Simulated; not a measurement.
Run report: GdB2, density-of-states calculation (part 1 of 2)

The run: density-of-states calculation of GdB2 (P6/mmm, 3 atoms in the cell). Method and program: DFT HSE06 form with screening 0.1 1/A, scalar-relativistic, plane waves, PAW, spin-polarised.

Figures and captions count atoms from 1; the log counts them from 0 in places.

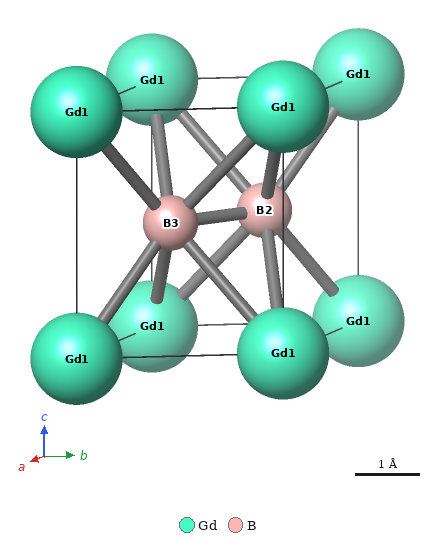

**Figure 1.** The structure as given in the input (ball-and-stick view of the cell of the calculation, seen slightly off an axis; atoms are numbered from 1 in the order of the input).

Input
```yaml
crystal:
  lattice:
    - [3.3061152015, 0.0, 0.0]
    - [-1.6530576007, 2.8631797523, 0.0]
    - [0.0, 0.0, 3.9571721608]
  atoms:
    - { symbol: Gd, position: [0.0, 0.0, 0.0], spin: 7.75 }
    - { symbol: B, position: [0.3333333333, 0.6666666667, 0.5] }
    - { symbol: B, position: [0.6666666667, 0.3333333333, 0.5] }
basis:
  ecutwfc: 420
  ecutrho_ratio: 4
kpoints:
  mp_grid: { grid: [6, 6, 4] }
hamiltonian:
  xc: { preset: hse06, exx: { coeff: 0.25, omega: 0.1 } }
scf:
  occupations: { method: gaussian, width: 0.05 }
  n_extra_bands: 14
output:
  forces: true
  stress: true
  eigenvalues: true
  populations: true
  hubbard: { sites: [{ species: Gd, l: f }] }
  dos: { projected: true, de: 0.02 }
  write_density: true
  write_potential: true
  elf: true
  volumetric_format: npy
magnetization:
  spin_polarized: true
checkpoint:
  read: start.run
  write: ck
  compress: false
  write_wavefunctions: false
  write_every: 100000
```

Command:
```bash
dft run input.yaml --threads 4 --pin off --max-ram 6144MiB --backend cpu --events-out ev --progress --plain --runs-dir out
```

Output
```
Warning: output.stress: scf.convergence.dr2_threshold = 1e-7 eV (the SCF's general default) is looser than the 3e-10 eV advised for a printed stress (1e-10 eV for each atom of the cell: 3). What an SCF threshold leaves in a stress goes as its square root, and in the free energy as the threshold itself, and one threshold admits the most on a small cell: of the crystals measured, under no hybrid functional and no lock of the moments, on runs that ended without the residual-converged pass, on stresses that held no estimate of that error, the worst erred by over 100 MPa in a component at 1e-7 eV an atom and by under 5 at 1e-10. Set scf.convergence.dr2_threshold to 3e-10 eV or tighter. The threshold is an SCF's pass mark: one that does not reach it within its budget of iterations ends unconverged, or closes short of it on a stop that the run arms, and scf.convergence.dr2_threshold's page says what that costs each kind of run
Warning: output.stress: scf.exx.energy_threshold = 1e-6 eV is looser than the 3e-8 eV advised for a stress under a hybrid functional (1e-8 eV for each atom of the cell: 3). Every SCF of the exchange loop can meet its threshold on dr2 while the loop round them stops early: no threshold on dr2 bounds what that leaves in the stress. Set scf.exx.energy_threshold to 3e-8 eV or tighter. The threshold is the loop's pass mark: a loop that does not reach it within its budget of cycles ends unconverged, and scf.exx.energy_threshold's page has the law
Warning: checkpoint.read: hamiltonian.xc differs: saved pbe, current {"exchange":"pbe","correlation":"pbe","exx":{"coeff":0.25,"omega":0.1}}; the SCF iterates under this deck's functional from the saved state
Warning: checkpoint.read: the saved state's DFT+U term is not this run's: `term`: saved present, current none. As far as this difference goes, the run starts from the state without its orbitals and occupation matrices. It converges under its own deck, and can end on the saved state's solution where another lies lower in energy: compare its result with that of a run that reads no state
Gd: projections on atomic orbitals take those of the free atom [Kr 4d10] 4f7 5s2 5p6 5d1 6s2, of charge +0.00 (hamiltonian.pseudopotentials.projection_atoms); the dataset's partial waves leave at most 2.5e-4 of an orbital's norm unspanned inside its sphere
scf.n_extra_bands = 14 over 12 filled bands (N_el = 24.0): the run solves 26 bands
exact exchange: scf.exx.singularity resolves to wigner_seitz, which cuts the screened interaction at the faces of the exchange supercell's Wigner-Seitz cell, so that each pair interacts once, at the shortest of its separations (the periodic images that this leaves out come, for a point-like exchange hole, to about 0.017 eV on a filled level). The cut falls within the interaction's reach, and what an exchange supercell this small leaves in the energy, the band gaps and, where it is computed, the pressure is not bounded here. The exchange supercell (the smallest cell that an SCF of this deck is solved on times the 6×6×4 mesh of the exchange sum) has its nearest image at L = 15.83 Å, 1.58 times the interaction's range 1/ω = 10.00 Å. A denser mesh of the exchange sum (kpoints.mp_grid; where a k-mesh is refused, the cell repeated along its short axes), shrinks what is left. The k-mesh (kpoints.mp_grid) can leave an error of its own, as it does under a semilocal functional: two runs of this structure under PBE, one on that k-mesh and one on a denser one or on the cell repeated (per cell), show about how large it is in the energy; in a metal the hybrid's can be larger than they show. Converge the k-mesh under the hybrid itself. See scf.exx.q_mesh
Engine: dft, aarch64-unknown-linux-gnu
Pseudopotentials: kind: paw
Pseudopotential: Gd, paw, valence charge 18, recommended cutoff 420 eV (normal), Gd.paw
Pseudopotential: B, paw, valence charge 3, recommended cutoff 420 eV (normal), B.paw
Functional definition: unnamed
  parameter a_1 = 0.25
  parameter omega_1 = 0.1/angstrom
  exchange = pbe_x + (-a_1)*pbe_x_sr(omega_1) + a_1*exact_x_sr(omega_1)
  correlation = pbe_c
Crystal: 3 atoms, lattice volume = 37.459 Å³
Basis set: ecut = 420 eV, 745 PW (Γ), exchange–correlation on 48×48×54 points (8 copies of the dense FFT grid, shifted against one another)
Bands: 26, of which v1, the nominal top of the filled ones, is band 12 counted from 1 (11 counted from 0)
Symmetry: 24 space group operations
Space group: P6/mmm (ITA 191), of the structure as read, at distance tolerance 3.3e-5 Å
Magnetic group: BNS 191.233 (UNI 1463), of the structure as read, at distance tolerance 3.3e-5 Å
k-points: 21 of 144
Non-local potential: Gd, projectors of the file, l = 0: 3, l = 1: 2, l = 2: 2, l = 3: 3
Non-local potential: B, projectors of the file, l = 0: 2, l = 1: 2, l = 2: 1
PAW form: soft (Blöchl's): semilocal exchange-correlation on the pseudo side does not see the compensation charge
PAW frozen core: Gd, regenerated for the run's functional, and the local potential with it (the file was generated under x = pbe(κ = 0.804, μ = 0.2195149727645171), c = pbe(β = 0.06672455060314922))
PAW frozen core: B, regenerated for the run's functional, and the local potential with it (the file was generated under x = pbe(κ = 0.804, μ = 0.2195149727645171), c = pbe(β = 0.06672455060314922))
PAW one-centre angular grid: Gd, 590 points (default); XC on 96 Gauss nodes
PAW one-centre angular grid: B, 110 points (default); XC on 64 Gauss nodes
Initial density: read from a saved state, or passed on in memory by an earlier SCF of this step, an earlier step, the calling program or the single point that the run made first
Starting moments: Σ|m| = 7.75 μB on 1 of 3 sites; this step starts from the density that it was given
Initial wavefunctions: pseudopotential atomic-orbital guess
Functional: x = pbe(κ = 0.804, μ = 0.2195149727645171) + 0.25 (exact − pbe) at short range (hse, ω = 0.1 Å⁻¹), c = pbe(β = 0.06672455060314922)
Exchange kernel: α = 0.2500, screened, ω = 0.1000 Å⁻¹, Wigner–Seitz truncation, v(0) = 3517.5687 eV·Å³, q-mesh 6×6×4, nearest image of the exchange supercell L = 15.83 Å, pair-density grid 15×15×18, without the augmentation charges, whose exchange is taken in its separable form by FFT convolution over the k-point mesh (sized by the pseudopotential files, 20×20×27 at the most), smooth part of the exact exchange by density-matrix convolution
Frozen-core exchange: fock
iter 1 solved again at ethr=4.15e-5 eV; its pass at ethr=1.00e-1 eV (dr2=9.95e-3 eV) is discarded
SCF iter   1: F=—  HF=-9648.475006 eV  |F-HF|=—  |Δ(HF+E_count)|=         —  Δρ=7.01e-3 (↑7.01e-3 ↓2.79e-3)  dr2=3.35e-2  dr2_m=3.03e-3  M=7.264 μB ∫|m|=7.373 μB  β_m=0.30  ethr=4.15e-5  ⟨swp⟩=4.8  Hψ=5912  notcnv=0
eigensolver tolerance schedule calibrated: the retry pair's looser diagonalisation under-reported the residual by θ = 0.38 (0.11/decade); ethr = c·dr2/N_el runs at the constant in force after the calibration composes with the one it found (an armed cap, an earlier calibration), c = 8.1e-2
preconditioner: auto → none  [insulator: Δε(μ)=0.069 eV  Ē_g=18.761 eV  σ=0.050 eV  W_gap=0.67  n_scr=8 (ndim 8)  ℏωp=28.5 eV  f_vac=0.000  D(μ)=1.20/eV (n_scr^D=8)]
SCF iter   2: F=—  HF=-9648.455777 eV  |F-HF|=—  |Δ(HF+E_count)|=   1.92e-2  Δρ=2.84e-3 (↑2.84e-3 ↓1.95e-3)  dr2=2.01e-2  dr2_m=6.60e-4  M=7.264 μB ∫|m|=7.374 μB  β_m=0.39  ethr=4.15e-5  ⟨swp⟩=3.6  Hψ=2902  notcnv=0
SCF iter   3: F=—  HF=-9648.452561 eV  |F-HF|=—  |Δ(HF+E_count)|=   3.22e-3  Δρ=8.66e-4 (↑8.59e-4 ↓8.66e-4)  dr2=1.58e-2  dr2_m=7.26e-5  M=7.264 μB ∫|m|=7.376 μB  β_m=0.47  ethr=1.10e-5  ⟨swp⟩=3.5  Hψ=2437  notcnv=0
SCF iter   4: F=—  HF=-9648.452437 eV  |F-HF|=—  |Δ(HF+E_count)|=   1.23e-4  Δρ=3.22e-4 (↑2.60e-4 ↓3.22e-4)  dr2=4.35e-5  dr2_m=1.20e-5  M=7.264 μB ∫|m|=7.378 μB  β_m=0.51  ethr=1.35e-6  ⟨swp⟩=3.0  Hψ=2012  notcnv=0
iter 5 solved again at ethr=2.87e-9 eV; its pass at ethr=1.46e-7 eV (dr2=8.55e-7 eV) is discarded
SCF iter   5: F=—  HF=-9648.452444 eV  |F-HF|=—  |Δ(HF+E_count)|=   6.30e-6  Δρ=7.78e-5 (↑7.78e-5 ↓7.49e-5)  dr2=1.05e-6  dr2_m=1.45e-6  M=7.264 μB ∫|m|=7.378 μB  β_m=0.72  ethr=2.87e-9  ⟨swp⟩=4.0  Hψ=4875  notcnv=0
eigensolver tolerance schedule calibrated: the retry pair's looser diagonalisation under-reported the residual by θ = 0.19 (0.11/decade); ethr = c·dr2/N_el runs at the constant in force after the calibration composes with the one it found (an armed cap, an earlier calibration), c = 8.1e-2
SCF iter   6: F=-9648.452447 eV  HF=-9648.452447 eV  |F-HF|=4.63e-8  |Δ(HF+E_count)|=   3.25e-6  Δρ=1.02e-5 (↑8.37e-6 ↓1.02e-5)  dr2=9.82e-9  dr2_m=2.65e-8  M=7.264 μB ∫|m|=7.379 μB  ethr=2.87e-9  ⟨swp⟩=3.2  Hψ=1951  notcnv=0
SCF 1 converged in 6 iterations: F = -9648.452447 eV  dr2 = 9.82e-9
  greatest PAW one-centre occupation: 1.002 electrons in one spin orbital (limit 2), on the Gd atom at site 0 (counted from 0), in its partial waves of l = 0
hybrid outer 1: dexx = +3.235e-2 eV, tail = 5.56e-2 eV
Initial density: handed on by an earlier stage of this run
Initial wavefunctions: those handed on with the density
Exchange kernel: α = 0.2500, screened, ω = 0.1000 Å⁻¹, Wigner–Seitz truncation, v(0) = 3517.5687 eV·Å³, q-mesh 6×6×4, nearest image of the exchange supercell L = 15.83 Å, pair-density grid 15×15×18, without the augmentation charges, whose exchange is taken in its separable form by FFT convolution over the k-point mesh (sized by the pseudopotential files, 20×20×27 at the most), smooth part of the exact exchange by density-matrix convolution
Frozen-core exchange: fock
SCF iter   1: F=—  HF=-9648.491673 eV  |F-HF|=—  |Δ(HF+E_count)|=         —  Δρ=9.71e-4 (↑7.18e-4 ↓9.71e-4)  dr2=8.35e-4  dr2_m=1.66e-4  M=7.264 μB ∫|m|=7.398 μB  β_m=0.30  ethr=1.16e-3  ⟨swp⟩=2.1  Hψ=2190  notcnv=0
preconditioner: auto → none  [insulator: Δε(μ)=0.170 eV  Ē_g=18.755 eV  σ=0.050 eV  W_gap=0.98  n_scr=8 (ndim 8)  ℏωp=28.5 eV  f_vac=0.000  D(μ)=0.03/eV (n_scr^D=0)]
SCF iter   2: F=—  HF=-9648.491491 eV  |F-HF|=—  |Δ(HF+E_count)|=   1.82e-4  Δρ=5.25e-4 (↑4.22e-4 ↓5.25e-4)  dr2=2.02e-4  dr2_m=4.03e-5  M=7.264 μB ∫|m|=7.401 μB  β_m=0.44  ethr=2.47e-6  ⟨swp⟩=3.5  Hψ=2214  notcnv=0
SCF iter   3: F=—  HF=-9648.491468 eV  |F-HF|=—  |Δ(HF+E_count)|=   2.26e-5  Δρ=2.02e-4 (↑9.85e-5 ↓2.02e-4)  dr2=1.22e-4  dr2_m=6.01e-6  M=7.264 μB ∫|m|=7.401 μB  β_m=0.52  ethr=2.96e-7  ⟨swp⟩=3.1  Hψ=1970  notcnv=0
SCF iter   4: F=-9648.492570 eV  HF=-9648.492582 eV  |F-HF|=1.19e-5  |Δ(HF+E_count)|=   1.11e-3  Δρ=2.34e-4 (↑1.32e-4 ↓2.34e-4)  dr2=3.52e-5  dr2_m=9.42e-6  M=7.264 μB ∫|m|=7.407 μB  ethr=1.99e-8  ⟨swp⟩=4.2  Hψ=3034  notcnv=0
SCF 2 stopped early in 4 iterations: F = -9648.492570 eV  dr2 = 3.52e-5
hybrid outer 2: dexx = +1.276e-3 eV, tail = 3.83e-4 eV, Δε = 2.19e-1 eV (about 2.25e-2 eV left of the loop's levels)
Exchange kernel: α = 0.2500, screened, ω = 0.1000 Å⁻¹, Wigner–Seitz truncation, v(0) = 3517.5687 eV·Å³, q-mesh 6×6×4, nearest image of the exchange supercell L = 15.83 Å, pair-density grid 15×15×18, without the augmentation charges, whose exchange is taken in its separable form by FFT convolution over the k-point mesh (sized by the pseudopotential files, 20×20×27 at the most), smooth part of the exact exchange by density-matrix convolution
Frozen-core exchange: fock
```

Timing: the run behind this (3 atoms in its input) took 23 s of wall time on 4 threads of Arm Neoverse V2, with a peak memory of 1.1 GiB. The host was shared, and the program was a development build.
